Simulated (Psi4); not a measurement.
# GaHOF: frequency calculation

System: GaHOF, multiplicity 2.
Method: wB97X-D/pcseg-1, UKS (Psi4 1.11).

The geometry was optimised with wB97X-D/pcseg-1 (4 decimals).

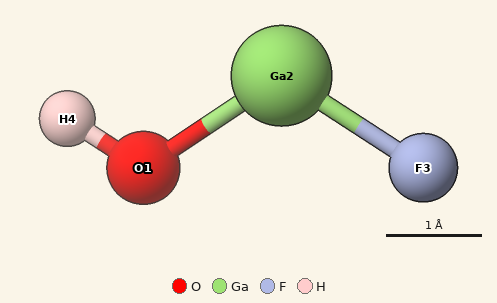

Fig. 1: The structure (ball-and-stick view, seen at a tilt; atoms are numbered from 1 in the order of the input). Sticks mark near contacts. Bond lengths as drawn: F–Ga 1.79 Å, Ga–O 1.82 Å and H–O 0.97 Å.

## Input file (run_ase.py)
```python
import numpy as np
from ase.calculators.psi4 import Psi4
from ase.io import read
from ase.vibrations import Vibrations

atoms = read('fgaho.sdf')
calc = Psi4(atoms=atoms, method='wb97x-d', basis='pcseg-1', memory='1600MB', num_threads=1, charge=0, multiplicity=2, label='psi4-calc', reference='uks')
atoms.calc = calc

vib = Vibrations(atoms, delta=0.02)
vib.run()
vib.summary()
```

## File fgaho.sdf
```

     RDKit          3D

  4  3  0  0  0  0  0  0  0  0999 V2000
   -0.9810    0.0781   -0.3302 O   0  0  0  0  0  0  0  0  0  0  0  0
    0.7750    0.2220    0.1363 Ga  0  0  0  0  0  2  0  0  0  0  0  0
    1.4007   -1.1818    1.0484 F   0  0  0  0  0  0  0  0  0  0  0  0
   -1.3191    0.8050   -0.8691 H   0  0  0  0  0  0  0  0  0  0  0  0
  2  1  1  0
  3  2  1  0
  4  1  1  0
M  RAD  1   2   2
M  END
$$$$
```

Machine: 1 thread of AMD EPYC (Zen 5), 16 GiB of memory available, shared host.

Launch command:
```bash
python run_ase.py
```

## What the program printed
```
gradient() will perform analytic gradient computation.

   => Loading Basis Set <=

    Name: PCSEG-1
    Role: ORBITAL
    Keyword: BASIS

   => WB97X-D: Empirical Dispersion <=

    Chai and Head-Gordon Dispersion Correction

        s6 =       1.000000

         ---------------------------------------------------------
                                   SCF
                              UKS Reference
                        1 Threads,   1525 MiB Core
         ---------------------------------------------------------

  ==> Geometry <==

    Molecular point group: c1
    Full point group: C1

    Geometry (in Angstrom), charge = 0, multiplicity = 2:

       Center              X                  Y                   Z               Mass
    ------------   -----------------  -----------------  -----------------  -----------------
         O           -1.581494819087     0.126613226533    -0.551070501962    15.994914619570
         GA           0.174505180913     0.270513226533    -0.084570501962    68.925573500000
         F            0.800205180913    -1.133286773467     0.827529498038    18.998403162730
         H           -1.919594819087     0.853513226533    -1.069970501962     1.007825032230

  Running in c1 symmetry.

  Rotational constants: A =      0.75253  B =      0.19709  C =      0.15619 [cm^-1]
  Rotational constants: A =  22560.29152  B =   5908.64462  C =   4682.42893 [MHz]
  Nuclear repulsion =  179.741816670945838

  Charge       = 0
  Multiplicity = 2
  Electrons    = 49
  Nalpha       = 25
  Nbeta        = 24

  ==> Algorithm <==

  SCF Algorithm Type is DF.
  DIIS enabled.
  MOM disabled.
  Fractional occupation disabled.
  Guess Type is SAD.
  Energy threshold   = 1.00e-08
  Density threshold  = 1.00e-08
  Integral threshold = 1.00e-12

  ==> Primary Basis <==

  Basis Set: PCSEG-1
    Blend: PCSEG-1
    Number of shells: 26
    Number of basis functions: 60
    Number of Cartesian functions: 64
    Spherical Harmonics?: true
    Max angular momentum: 2

  ==> DFT Potential <==

   => LibXC <=

    Version 7.1.2

   => Composite Functional: WB97X-D <=

    wB97X-D Hyb-GGA Exchange-Correlation Functional

    Deriv               =              1
    GGA                 =           TRUE
    Meta                =          FALSE

    Exchange Hybrid     =           TRUE
    MP2 Hybrid          =          FALSE

   => Exchange-Correlation Functionals <=

    1.0000   wB97X-D range-separated functional

   => Exact (HF) Exchange <=

    0.7780            HF,LR [omega = 0.2000]
    0.2220               HF

   => LibXC Density Thresholds  <==

    XC_HYB_GGA_XC_WB97X_D:  1.00E-14

   => Molecular Quadrature <=

    Radial Scheme          =       TREUTLER
    Pruning Scheme         =           NONE
    Nuclear Scheme         =       TREUTLER

    Blocking Scheme        =         OCTREE
    BS radius alpha        =              1
    Pruning alpha          =              1
    Radial Points          =             75
    Spherical Points       =            302
    Total Points           =          87366
    Total Blocks           =            712
    Max Points             =            256
    Max Functions          =             59
    Weights Tolerance      =       1.00E-15

   => Loading Basis Set <=

    Name: (PCSEG-1 AUX)
    Role: JKFIT
    Keyword: DF_BASIS_SCF

  ==> Integral Setup <==

  DFHelper Memory: AOs need 0.037 GiB; user supplied 1.001 GiB.
  SCF_SUBTYPE=INCORE selected. In-core MEM_DF algorithm will be used.
  Using in-core AOs.

  ==> MemDFJK: Density-Fitted J/K Matrices <==

    J tasked:                   Yes
    K tasked:                   Yes
    wK tasked:                  Yes
    Omega:                2.000E-01
    Memory [MiB]:              1024
    Algorithm:                 Core
    Schwarz Cutoff:           1E-12
    Mask sparsity (%):       1.1111
    Fitting Condition:        1E-10

   => Auxiliary Basis Set <=

  Basis Set: (PCSEG-1 AUX)
    Blend: DEF2-UNIVERSAL-JKFIT
    Number of shells: 116
    Number of basis functions: 438
    Number of Cartesian functions: 577
    Spherical Harmonics?: true
    Max angular momentum: 5

  Cached 100.0% of DFT collocation blocks in 0.117 [GiB].

  Minimum eigenvalue in the overlap matrix is 3.6683263480E-02.
  Reciprocal condition number of the overlap matrix is 9.7110883835E-03.
    Using symmetric orthogonalization.

  ==> Pre-Iterations <==

  SCF Guess: Superposition of Atomic Densities via on-the-fly atomic UHF (no occupation information).

   -------------------------
    Irrep   Nso     Nmo
   -------------------------
     A         60      60
   -------------------------
    Total      60      60
   -------------------------

  ==> Iterations <==

                           Total Energy        Delta E     RMS |[F,P]|

   @DF-UKS iter SAD: -2095.77131494274363   -2.09577e+03   0.00000e+00
   @DF-UKS iter   1: -2099.85818641028482   -4.08687e+00   1.55771e-02 DIIS/ADIIS
   @DF-UKS iter   2: -2100.24224419918983   -3.84058e-01   7.14389e-03 DIIS/ADIIS
   @DF-UKS iter   3: -2100.29998478973539   -5.77406e-02   2.78608e-03 DIIS/ADIIS
   @DF-UKS iter   4: -2100.30871112898922   -8.72634e-03   8.67107e-04 DIIS/ADIIS
   @DF-UKS iter   5: -2100.30982877570659   -1.11765e-03   1.08225e-04 DIIS/ADIIS
   @DF-UKS iter   6: -2100.30988034360462   -5.15679e-05   7.63057e-05 DIIS
   @DF-UKS iter   7: -2100.30989825341430   -1.79098e-05   3.15658e-05 DIIS
   @DF-UKS iter   8: -2100.30990425664868   -6.00323e-06   9.59994e-06 DIIS
   @DF-UKS iter   9: -2100.30990515911662   -9.02468e-07   2.00115e-06 DIIS
   @DF-UKS iter  10: -2100.30990520521846   -4.61018e-08   7.54778e-07 DIIS
   @DF-UKS iter  11: -2100.30990521062267   -5.40422e-09   2.36223e-07 DIIS
   @DF-UKS iter  12: -2100.30990521126978   -6.47105e-10   7.80648e-08 DIIS
   @DF-UKS iter  13: -2100.30990521134026   -7.04858e-11   2.20744e-08 DIIS
   @DF-UKS iter  14: -2100.30990521134527   -5.00222e-12   4.21665e-09 DIIS
  Energy and wave function converged.

  ==> Post-Iterations <==

   Electrons on quadrature grid:
      Nalpha   =   25.0000269359 ; deviation = 2.694e-05
      Nbeta    =   24.0000273870 ; deviation = 2.739e-05
      Ntotal   =   49.0000543229 ; deviation = 5.432e-05

   @Spin Contamination Metric:   3.931852168E-03
   @S^2 Expected:                7.500000000E-01
   @S^2 Observed:                7.539318522E-01
   @S   Expected:                5.000000000E-01
   @S   Observed:                5.000000000E-01

    Orbital Energies [Eh]
    ---------------------

    Alpha Occupied:

       1A   -372.736078     2A    -46.052019     3A    -40.809334
       4A    -40.807700     5A    -40.806125     6A    -24.758163
       7A    -19.265644     8A     -5.644649     9A     -3.943194
      10A     -3.938565    11A     -3.935151    12A     -1.239039
      13A     -1.112486    14A     -0.982998    15A     -0.982612
      16A     -0.981409    17A     -0.975829    18A     -0.972591
      19A     -0.609174    20A     -0.533722    21A     -0.478053
      22A     -0.477212    23A     -0.472804    24A     -0.423636
      25A     -0.326375

    Alpha Virtual:

      26A      0.016741    27A      0.092536    28A      0.097599
      29A      0.175482    30A      0.246855    31A      0.330709
      32A      0.346578    33A      0.348462    34A      0.371573
      35A      0.376841    36A      0.382008    37A      0.483160
      38A      0.560441    39A      0.699516    40A      0.989105
      41A      1.004719    42A      1.097861    43A      1.250990
      44A      1.262613    45A      1.323575    46A      1.652789
      47A      1.757196    48A      1.910832    49A      2.106715
      50A      2.312083    51A      2.423187    52A      2.496079
      53A      2.589253    54A      2.596414    55A      2.596797
      56A      2.626030    57A      2.716002    58A      2.813600
      59A      2.824664    60A      3.610123

    Beta Occupied:

       1A   -372.734740     2A    -46.050372     3A    -40.808385
       4A    -40.806023     5A    -40.804647     6A    -24.754274
       7A    -19.259741     8A     -5.641374     9A     -3.940392
      10A     -3.934791    11A     -3.933859    12A     -1.229123
      13A     -1.097468    14A     -0.979449    15A     -0.979214
      16A     -0.978770    17A     -0.972453    18A     -0.968472
      19A     -0.598975    20A     -0.513962    21A     -0.473285
      22A     -0.467141    23A     -0.443692    24A     -0.417163

    Beta Virtual:

      25A     -0.096280    26A      0.026529    27A      0.101539
      28A      0.104320    29A      0.180166    30A      0.251102
      31A      0.329998    32A      0.351771    33A      0.351981
      34A      0.374243    35A      0.379726    36A      0.382763
      37A      0.491825    38A      0.561325    39A      0.704063
      40A      0.993410    41A      1.020342    42A      1.101638
      43A      1.253075    44A      1.271023    45A      1.327685
      46A      1.659927    47A      1.757720    48A      1.916915
      49A      2.112329    50A      2.326197    51A      2.437570
      52A      2.500550    53A      2.591172    54A      2.599388
      55A      2.602502    56A      2.632121    57A      2.723575
      58A      2.815632    59A      2.834114    60A      3.613959

    Final Occupation by Irrep:
              A
    DOCC [    24 ]
    SOCC [     1 ]
    NA   [    25 ]
    NB   [    24 ]

  @DF-UKS Final Energy: -2100.30990521134527

   => Energetics <=

    Nuclear Repulsion Energy =            179.7418166709458376
    One-Electron Energy =               -3286.0826806596564893
    Two-Electron Energy =                1075.8960953032128600
    DFT Exchange-Correlation Energy =     -69.8647521024742275
    Empirical Dispersion Energy =          -0.0003844233735497
    VV10 Nonlocal Energy =                  0.0000000000000000
    Total Energy =                      -2100.3099052113452672

  UHF NO Occupations:
  HONO-2 :   23  A 1.9995609
  HONO-1 :   24  A 1.9985879
  HONO-0 :   25  A 1.0000000
  LUNO+0 :   26  A 0.0014121
  LUNO+1 :   27  A 0.0004391
  LUNO+2 :   28  A 0.0000318
  LUNO+3 :   29  A 0.0000245

Computation Completed

Properties will be evaluated at   0.000000,   0.000000,   0.000000 [a0]

Properties computed using the SCF density matrix

 Multipole Moments:

 ------------------------------------------------------------------------------------
     Multipole            Electronic (a.u.)      Nuclear  (a.u.)        Total (a.u.)
 ------------------------------------------------------------------------------------

 L = 1.  Multiply by 2.5417464519 to convert [e a0] to [Debye]
 Dipole X            :          3.7005451           -3.7039504           -0.0034053
 Dipole Y            :          1.1725136            0.0996795            1.2721931
 Dipole Z            :          0.5551543           -1.2329605           -0.6778062
 Magnitude           :                                                    1.4414951

 ------------------------------------------------------------------------------------

	total time  =          3 seconds =       0.05 minutes

         ------------------------------------------------------------
                                   SCF GRAD
         ------------------------------------------------------------

  ==> Geometry <==

    Molecular point group: c1
    Full point group: C1

    Geometry (in Angstrom), charge = 0, multiplicity = 2:

       Center              X                  Y                   Z               Mass
    ------------   -----------------  -----------------  -----------------  -----------------
         O           -1.581494819087     0.126613226533    -0.551070501962    15.994914619570
         GA           0.174505180913     0.270513226533    -0.084570501962    68.925573500000
         F            0.800205180913    -1.133286773467     0.827529498038    18.998403162730
         H           -1.919594819087     0.853513226533    -1.069970501962     1.007825032230

  Nuclear repulsion =  179.741816670945838

  ==> Basis Set <==

  Basis Set: PCSEG-1
    Blend: PCSEG-1
    Number of shells: 26
    Number of basis functions: 60
    Number of Cartesian functions: 64
    Spherical Harmonics?: true
    Max angular momentum: 2

  ==> DFJKGrad: Density-Fitted SCF Gradients <==

    Gradient:                    1
    J tasked:                  Yes
    K tasked:                  Yes
    wK tasked:                 Yes
    Omega:               2.000E-01
    Integrals threads:           1
    Memory [MiB]:             1144
    Schwarz Cutoff:          1E-12
    Fitting Condition:       1E-10

   => Auxiliary Basis Set <=

  Basis Set: (PCSEG-1 AUX)
    Blend: DEF2-UNIVERSAL-JKFIT
    Number of shells: 116
    Number of basis functions: 438
    Number of Cartesian functions: 577
    Spherical Harmonics?: true
    Max angular momentum: 5

  ==> DFT Potential <==

   => LibXC <=

    Version 7.1.2

   => Composite Functional: WB97X-D <=

    wB97X-D Hyb-GGA Exchange-Correlation Functional

    Deriv               =              1
    GGA                 =           TRUE
    Meta                =          FALSE

    Exchange Hybrid     =           TRUE
    MP2 Hybrid          =          FALSE

   => Exchange-Correlation Functionals <=

    1.0000   wB97X-D range-separated functional

   => Exact (HF) Exchange <=

    0.7780            HF,LR [omega = 0.2000]
    0.2220               HF

   => LibXC Density Thresholds  <==

    XC_HYB_GGA_XC_WB97X_D:  1.00E-14

   => Molecular Quadrature <=

    Radial Scheme          =       TREUTLER
    Pruning Scheme         =           NONE
    Nuclear Scheme         =       TREUTLER

    Blocking Scheme        =         OCTREE
    BS radius alpha        =              1
    Pruning alpha          =              1
    Radial Points          =             75
    Spherical Points       =            302
    Total Points           =          87366
    Total Blocks           =            712
    Max Points             =            256
    Max Functions          =             59
    Weights Tolerance      =       1.00E-15

  -Total Gradient:
     Atom            X                  Y                   Z
    ------   -----------------  -----------------  -----------------
       1       -0.003931334450     0.008939961633    -0.006035976284
       2        0.000181606946    -0.000211705154     0.000321914668
       3       -0.000211002361    -0.000730199223     0.000162867202
       4        0.004201311511    -0.009279538228     0.006280341266

	total time  =          1 seconds =       0.02 minutes
```

## Standard output
```
---------------------
  #    meV     cm^-1
---------------------
  0    2.5i     19.9i
  1    1.9i     15.4i
  2    1.5i     12.3i
  3    0.6i      4.6i
  4    0.5       3.7
  5    1.5      11.7
  6   22.0     177.3
  7   35.9     289.7
  8   75.2     606.5
  9   80.7     651.3
 10   98.6     794.9
 11  481.8    3885.8
---------------------
Zero-point energy: 0.398 eV
```

## Key numbers

```json
{"quantity": "outcome", "value": "converged"}
{"quantity": "total energy", "value": "−2100.310021 hartree"}
{"quantity": "dispersion energy", "value": "−0.000387 hartree"}
{"quantity": "basis functions", "value": "60"}
{"quantity": "⟨S²⟩", "value": "0.754"}
{"quantity": "dipole moment", "value": "3.67 D"}
{"quantity": "wall time", "value": "1.9 min"}
{"quantity": "peak memory", "value": "0.73 GiB"}
```
